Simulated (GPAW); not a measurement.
# Work function of alpha-Ga2S3 ferroelectric layer monolayer at several levels, part 2 of 2

How far do functional and basis move the work function of alpha-Ga2S3 ferroelectric layer monolayer? Where a layer proves gapped, the work function hangs on where the smearing puts the Fermi level, and the band edges take its place.

GPAW 26.7.0; GPAW, PAW setups; layer in a repeated cell with vacuum, relaxation of atoms and in-plane cell (the session's first sound run).

So far, upper work function (eV): step 3 (plane waves, PBE) 6.03; step 4 (revPBE) 5.93.

### Step 5. Self-consistent run: xc = "vdW-DF2"

Level of this step: GPAW, PAW setups; slab in vacuum (GPAW).

The same geometry under vdW-DF2, to see how far the functional moves the levels against the vacuum (the van der Waals functionals take revPBE setups).

Input file run.py:

```python
import json
import numpy as np
from ase import Atoms
from gpaw import GPAW, PW

slab = Atoms(
    ['S', 'Ga', 'S', 'Ga', 'S'],
    positions=[
        [-0.00000, 0.00000, 7.00000],
        [-0.00000, 2.10989, 8.06498],
        [-0.00000, 2.10989, 10.30453],
        [1.82722, 1.05494, 11.83906],
        [-0.00000, 0.00000, 12.98972]],
    cell=[[3.65444, -0.0, 0.0], [-1.82722, 3.16484, 0.0], [0.0, 0.0, 19.9897]],
    pbc=[True, True, False])

slab.calc = GPAW(mode=PW(400), xc='vdW-DF2', kpts={'size': (9, 9, 1), 'gamma': True},
                 occupations={'name': 'fermi-dirac', 'width': 0.05}, nbands='200%',
                 convergence={'density': 1e-05}, maxiter=200,
                 poissonsolver={'dipolelayer': 'xy'},
                 symmetry={'tolerance': 1e-3}, txt='slab.txt')
result = {}
energy = slab.get_potential_energy()
fermi = slab.calc.get_fermi_level()
v = slab.calc.get_electrostatic_potential().mean((0, 1)) - fermi
n = slab.calc.get_pseudo_density().mean((0, 1))
L = slab.cell[2, 2]
z = np.arange(len(v)) * L / len(v)
low, high = slab.positions[:, 2].min(), slab.positions[:, 2].max()
below, above = np.interp([low - 4.8, high + 4.8], z, v)
slopes = [np.interp(x, z, np.gradient(v, z)) for x in (low - 4.8, high + 4.8)]
eps = np.array([[slab.calc.get_eigenvalues(k, s) for k in range(len(slab.calc.get_ibz_k_points()))]
                for s in range(slab.calc.get_number_of_spins())]) - fermi
top, bottom = eps[eps < 0].max(), eps[eps > 0].min()
dipole = slab.get_dipole_moment()[2]
print(f'energy {energy:.4f} eV, Fermi level {fermi:.4f} eV, dipole {dipole:.5f} e A')
print(f'potential 4.8 A off the faces, from the Fermi level: lower {below:.4f} eV, upper {above:.4f} eV')
print(f'slope of the potential there: lower {slopes[0]:.5f}, upper {slopes[1]:.5f} eV/A')
print(f'nearest levels on the mesh: {top:.4f} and {bottom:.4f} eV')
print('magnetic moment', round(slab.get_magnetic_moment(), 3))
result.update(energy=energy, fermi=fermi, dipole=dipole, below=below, above=above, slopes=slopes, edges=[top, bottom],
              z=z.tolist(), v=v.tolist(), n=n.tolist(), positions=slab.positions.tolist(),
              forces=slab.get_forces(apply_constraint=False).tolist(), moments=slab.get_magnetic_moments().tolist())
json.dump(result, open('result.json', 'w'))
```

Launch:

```sh
$ OMP_NUM_THREADS=1 OPENBLAS_NUM_THREADS=1 python run.py
```

The program printed:

```text
energy -223.7062 eV, Fermi level -0.9270 eV, dipole -0.09216 e A
potential 4.8 A off the faces, from the Fermi level: lower 4.9970 eV, upper 6.4351 eV
slope of the potential there: lower -0.00008, upper -0.00002 eV/A
nearest levels on the mesh: -0.8435 and 0.7222 eV
magnetic moment 0.0
```

It took 37 s on 1 thread of INTEL XEON PLATINUM 8581C at 2.10GHz (Emerald Rapids), shared host; peak memory 0.36 GiB.

This step gave:

- dipole along the normal: -0.09216 e·Å
- levels nearest the Fermi level on the mesh: -0.8435, 0.7222 eV from the Fermi level
- upper work function: 6.435 eV
- lower work function: 4.997 eV
- upper ionisation energy: 7.279 eV

The highest filled level lies 0.844 eV under the Fermi level, so the ionisation energy from the upper face is 6.435 + 0.844 = 7.279 eV, against 6.892 eV in the base run.

### Step 6. OptPBE vdW: xc = "optPBE-vdW"

The same geometry under optPBE-vdW, to see how far the functional moves the levels against the vacuum (the van der Waals functionals take revPBE setups).

Edit run.py of step 5 so:

```diff
@@ -16,3 +16,3 @@
 
-slab.calc = GPAW(mode=PW(400), xc='vdW-DF2', kpts={'size': (9, 9, 1), 'gamma': True},
+slab.calc = GPAW(mode=PW(400), xc='optPBE-vdW', kpts={'size': (9, 9, 1), 'gamma': True},
                  occupations={'name': 'fermi-dirac', 'width': 0.05}, nbands='200%',
```

The program printed:

```text
energy -60.2871 eV, Fermi level -0.7891 eV, dipole -0.09503 e A
potential 4.8 A off the faces, from the Fermi level: lower 4.7765 eV, upper 6.2596 eV
slope of the potential there: lower -0.00005, upper -0.00005 eV/A
nearest levels on the mesh: -0.8779 and 0.7587 eV
magnetic moment 0.0
```

It took 37 s on 1 thread; peak memory 0.36 GiB.

Numbers from this step:

```
dipole along the normal                    : -0.09503 e·Å
levels nearest the Fermi level on the mesh : -0.8779, 0.7587 eV from the Fermi level
upper work function                        : 6.260 eV
lower work function                        : 4.777 eV
upper ionisation energy                    : 7.138 eV
```

The highest filled level lies 0.878 eV under the Fermi level, so the ionisation energy from the upper face is 6.260 + 0.878 = 7.138 eV, against 6.892 eV in the base run.

### Step 7. Self-consistent run: xc = "RPBE"

The same geometry under RPBE, to see how far the functional moves the levels against the vacuum.

Edit run.py of step 6 so:

```diff
@@ -16,3 +16,3 @@
 
-slab.calc = GPAW(mode=PW(400), xc='optPBE-vdW', kpts={'size': (9, 9, 1), 'gamma': True},
+slab.calc = GPAW(mode=PW(400), xc='RPBE', kpts={'size': (9, 9, 1), 'gamma': True},
                  occupations={'name': 'fermi-dirac', 'width': 0.05}, nbands='200%',
```

The program printed:

```text
energy -19.5293 eV, Fermi level -0.5274 eV, dipole -0.09643 e A
potential 4.8 A off the faces, from the Fermi level: lower 4.4350 eV, upper 5.9400 eV
slope of the potential there: lower -0.00003, upper -0.00007 eV/A
nearest levels on the mesh: -0.9068 and 0.7877 eV
magnetic moment 0.0
```

It took 24 s on 1 thread; peak memory 0.2 GiB.

Numbers from this step:

| Property | Result |
| --- | --- |
| dipole along the normal | -0.09643 e·Å |
| levels nearest the Fermi level on the mesh | -0.9068, 0.7877 eV from the Fermi level |
| upper work function | 5.940 eV |
| lower work function | 4.435 eV |
| upper ionisation energy | 6.847 eV |

The electrostatic potential energy of an electron (without an applied field's), less the Fermi level, planar mean oscillates, so the rows of the table below give means over windows of 1.67 Å about each position, cut where the curve ends. Its maxima inside the range that stand out by 2 % of the span (Å: eV): 7.6: -9.67, 9.3: 1.74, 11.0: -2.57, 12.4: -6.95, 18.0: 5.94. Its minima: 7.1: -15.7, 8.0: -11.4, 10.3: -13.0, 11.9: -10.1, 13.0: -13.8.

Electrostatic potential energy of an electron (without an applied field's), less the Fermi level, planar mean against z; means over each step:

```
z (Å)  electrostatic potential energy of an electron (without an applied field's), less the Fermi level, planar mean (eV)
 0.83                                                                                                                4.52
 2.50                                                                                                                4.44
 4.17                                                                                                                4.42
 5.84                                                                                                                1.67
 7.51                                                                                                               -11.6
 9.18                                                                                                               -1.54
10.86                                                                                                               -7.02
12.52                                                                                                               -9.64
14.20                                                                                                                3.57
15.86                                                                                                                5.93
17.54                                                                                                                5.94
19.20                                                                                                                5.89
```

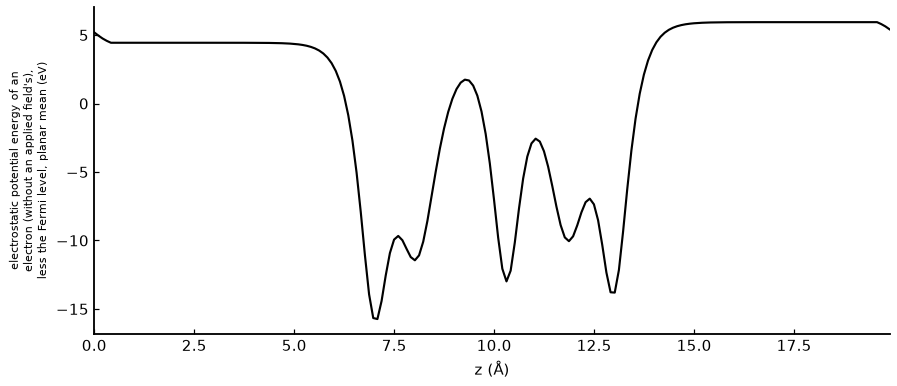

Electrostatic potential energy of an electron (without an applied field's), less the Fermi level, planar mean against z.

The highest filled level lies 0.907 eV under the Fermi level, so the ionisation energy from the upper face is 5.940 + 0.907 = 6.847 eV, against 6.892 eV in the base run.

### Step 8. Self-consistent run: xc = "LDA"

The same geometry under LDA, to see how far the functional moves the levels against the vacuum.

Edit run.py of step 7 so:

```diff
@@ -16,3 +16,3 @@
 
-slab.calc = GPAW(mode=PW(400), xc='RPBE', kpts={'size': (9, 9, 1), 'gamma': True},
+slab.calc = GPAW(mode=PW(400), xc='LDA', kpts={'size': (9, 9, 1), 'gamma': True},
                  occupations={'name': 'fermi-dirac', 'width': 0.05}, nbands='200%',
```

The program printed:

```text
energy -24.0761 eV, Fermi level -0.9261 eV, dipole -0.09026 e A
potential 4.8 A off the faces, from the Fermi level: lower 4.8433 eV, upper 6.2516 eV
slope of the potential there: lower -0.00002, upper -0.00007 eV/A
nearest levels on the mesh: -0.7776 and 0.6568 eV
magnetic moment 0.0
```

It took 21 s on 1 thread; peak memory 0.19 GiB.

This step gave:

| Property | Result |
| --- | --- |
| dipole along the normal | -0.09026 e·Å |
| levels nearest the Fermi level on the mesh | -0.7776, 0.6568 eV from the Fermi level |
| upper work function | 6.252 eV |
| lower work function | 4.843 eV |
| upper ionisation energy | 7.029 eV |

The highest filled level lies 0.778 eV under the Fermi level, so the ionisation energy from the upper face is 6.252 + 0.778 = 7.029 eV, against 6.892 eV in the base run.

### Step 9. Real-space grid: mode = "fd"

A real-space grid is a second complete basis, so it checks the plane-wave result.

Edit run.py of step 8 so:

```diff
@@ -3,3 +3,3 @@
 from ase import Atoms
-from gpaw import GPAW, PW
+from gpaw import GPAW
 
@@ -16,3 +16,3 @@
 
-slab.calc = GPAW(mode=PW(400), xc='LDA', kpts={'size': (9, 9, 1), 'gamma': True},
+slab.calc = GPAW(mode='fd', h=0.18, xc='PBE', kpts={'size': (9, 9, 1), 'gamma': True},
                  occupations={'name': 'fermi-dirac', 'width': 0.05}, nbands='200%',
```

The program printed:

```text
energy -20.9008 eV, Fermi level -5.2938 eV, dipole -0.09389 e A
potential 4.8 A off the faces, from the Fermi level: lower 4.5593 eV, upper 6.0283 eV
slope of the potential there: lower -0.00005, upper 0.00005 eV/A
nearest levels on the mesh: -0.8629 and 0.7415 eV
magnetic moment 0.0
```

The job ended after 68 s (1 thread; peak memory 0.4 GiB).

This step gave:

| Property | Result |
| --- | --- |
| dipole along the normal | -0.09389 e·Å |
| levels nearest the Fermi level on the mesh | -0.8629, 0.7415 eV from the Fermi level |
| upper work function | 6.028 eV |
| lower work function | 4.559 eV |
| upper ionisation energy | 6.891 eV |

The electrostatic potential energy of an electron (without an applied field's), less the Fermi level, planar mean oscillates, so the rows of the table below give means over windows of 1.7 Å about each position, cut where the curve ends. Its maxima inside the range that stand out by 2 % of the span (Å: eV): 7.6: -9.51, 9.3: 1.92, 11.1: -2.43, 12.4: -6.84. Its minima: 7.0: -15.7, 8.0: -11.3, 10.4: -12.7, 11.9: -9.92, 12.9: -13.9.

Table of electrostatic potential energy of an electron (without an applied field's), less the Fermi level, planar mean by z; means over each step:

```
z (Å)  electrostatic potential energy of an electron (without an applied field's), less the Fermi level, planar mean (eV)
 0.85                                                                                                                4.58
 2.55                                                                                                                4.56
 4.25                                                                                                                4.54
 5.95                                                                                                               0.825
 7.65                                                                                                               -11.2
 9.35                                                                                                               -1.78
11.05                                                                                                               -6.92
12.75                                                                                                               -8.52
14.45                                                                                                                4.88
16.15                                                                                                                6.02
17.85                                                                                                                6.03
19.55                                                                                                                6.03
```

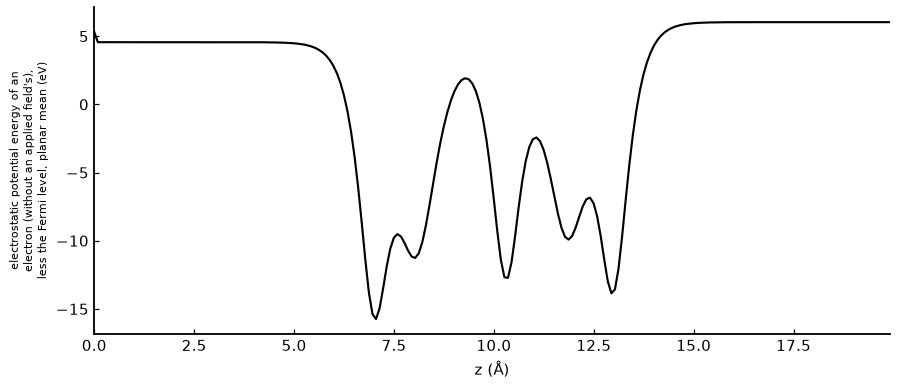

Electrostatic potential energy of an electron (without an applied field's), less the Fermi level, planar mean against z.

The highest filled level lies 0.863 eV under the Fermi level, so the ionisation energy from the upper face is 6.028 + 0.863 = 6.891 eV, against 6.892 eV in the base run.

### Step 10. Atomic orbitals: mode = "lcao"

Atom-centred orbitals end a few angstrom from the surface, which tests how much the density's tail matters.

Edit run.py of step 9 so:

```diff
@@ -16,4 +16,4 @@
 
-slab.calc = GPAW(mode='fd', h=0.18, xc='PBE', kpts={'size': (9, 9, 1), 'gamma': True},
-                 occupations={'name': 'fermi-dirac', 'width': 0.05}, nbands='200%',
+slab.calc = GPAW(mode='lcao', basis='dzp', h=0.18, xc='PBE', kpts={'size': (9, 9, 1), 'gamma': True},
+                 occupations={'name': 'fermi-dirac', 'width': 0.05}, nbands='120%',
                  convergence={'density': 1e-05}, maxiter=200,
```

The program printed:

```text
energy -19.9470 eV, Fermi level -5.1774 eV, dipole -0.09747 e A
potential 4.8 A off the faces, from the Fermi level: lower 4.4149 eV, upper 5.9399 eV
slope of the potential there: lower 0.00000, upper 0.00000 eV/A
nearest levels on the mesh: -0.8589 and 0.7378 eV
magnetic moment 0.0
```

Elapsed: 60 s, on 1 thread; peak memory 0.25 GiB.

This step gave:

| Quantity | Value |
| --- | --- |
| dipole along the normal | -0.09747 e·Å |
| levels nearest the Fermi level on the mesh | -0.8589, 0.7378 eV from the Fermi level |
| upper work function | 5.940 eV |
| lower work function | 4.415 eV |
| upper ionisation energy | 6.799 eV |

The highest filled level lies 0.859 eV under the Fermi level, so the ionisation energy from the upper face is 5.940 + 0.859 = 6.799 eV, against 6.892 eV in the base run.

### Step 11. Cost and result by level

Times are for 1 thread of INTEL XEON PLATINUM 8581C at 2.10GHz (Emerald Rapids), shared host. Results by setting:

```
no.         run  upper ionisation energy (eV)  time  memory (GiB)
  1          pw                         6.892  23 s           0.2
  2      revPBE                         6.832  23 s           0.2
  3     vdW DF2                         7.279  37 s          0.36
  4  optPBE vdW                         7.138  37 s          0.36
  5        RPBE                         6.847  24 s           0.2
  6         LDA                         7.029  21 s          0.19
  7          fd                         6.891  68 s           0.4
  8        lcao                         6.799  60 s          0.25
```

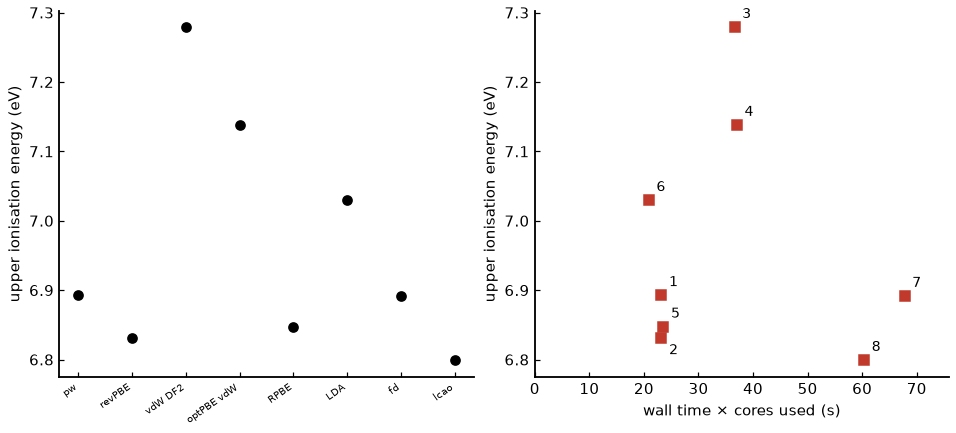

The series as plots; the last panel sets the first result against cost, with the runs numbered as in the table.

### Step 12. Side by side

Results and costs are gathered.

This step: comparison of work functions, dipole and cost (GPAW 26.7.0).

Ladder, by row:

```
      step  code  work function, upper (eV)  work function, lower (eV)  dipole (e Å)  wall time (s)  peak memory (GiB)  threads
        pw  GPAW                      6.029                      4.558      -0.09425          23.21                0.2        1
    revPBE  GPAW                      5.933                      4.436       -0.0959          23.21                0.2        1
   vdW-DF2  GPAW                      6.435                      4.997      -0.09216          36.61               0.36        1
optPBE-vdW  GPAW                       6.26                      4.777      -0.09503          37.04               0.36        1
      RPBE  GPAW                       5.94                      4.435      -0.09643          23.57                0.2        1
       LDA  GPAW                      6.252                      4.843      -0.09026          20.89               0.19        1
        fd  GPAW                      6.028                      4.559      -0.09389          67.77                0.4        1
      lcao  GPAW                       5.94                      4.415      -0.09747          60.35               0.25        1
```

### Step 13. Outcome

```json
{
  "work function, upper and lower face (Fermi level placed in the gap by the smearing)": "6.029 and 4.558 eV",
  "ionisation energy from the upper face (highest filled level on the mesh)": "6.89 eV",
  "electron affinity from the upper face (lowest empty Kohn-Sham level on the mesh)": "5.29 eV",
  "dipole along the normal": "-0.0943 e Å"
}
```

With plane waves and PBE the ionisation energy from the upper face is 6.89 eV and the Kohn-Sham electron affinity 5.29 eV. The two faces differ by 1.5 eV, the step that the slab's dipole makes (e p/(ε0 A) gives 1.5 eV), so the dipole layer is needed. The levels nearest the Fermi level on the mesh lie 1.61 eV apart, so the slab is gapped there: the smearing puts the Fermi level inside the gap, and from either face the ionisation energy is the work function plus 0.86 eV. Both are Kohn-Sham levels on the mesh, and semilocal gaps are too small, so the affinity tends to come out too large and the ionisation energy too small. Work functions of a gapped slab move with the place of the Fermi level in the gap; over the runs without a planted fault the highest filled level on the mesh lies 6.80 (lcao) to 7.28 eV (vdW-DF2) under the upper vacuum level. The relaxation of atoms and cell ran in a fully periodic cell without the dipole layer, so the atoms of this polar layer felt a small spurious field. The layer's cell and atoms come from the relaxation; spin-orbit coupling and temperature are left out.

[Logs are printed without paths, hosts, clocks, repeated set-up lines and the standing remarks that a program may print on its own settings, such as how far it seeks lower states.]

[Hosts, paths, dates, database ids (printed as entryN), source tags and the programs' standing remarks are cut or masked in the printed files.]
